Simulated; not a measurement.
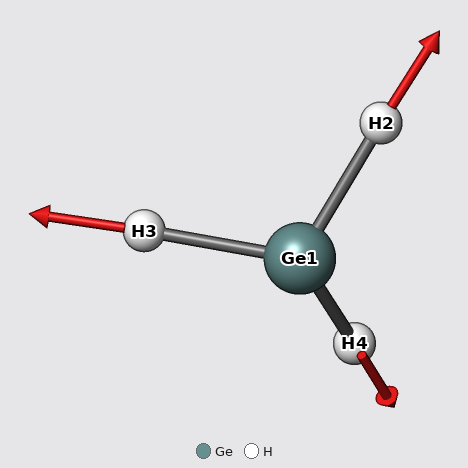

The arrows show one normal mode. Charge 0, doublet. Harmonic vibrations computed with UKS PBE0-D4/def2-TZVP at a stationary point of the same level.

> What kind of motion is it?

Mostly in-phase stretching of 3 Ge–H bonds.

> Estimate its harmonic wavenumber.

2111 cm⁻¹; it is mode 4 of 6 counted from the lowest.

The PBE0-D4/def2-TZVP vibrational analysis behind this (4 atoms in its input) took 13 s of wall time on 8 threads of Intel Xeon at 2.5 GHz. The host was shared, so the time is rough. The program was a development build.
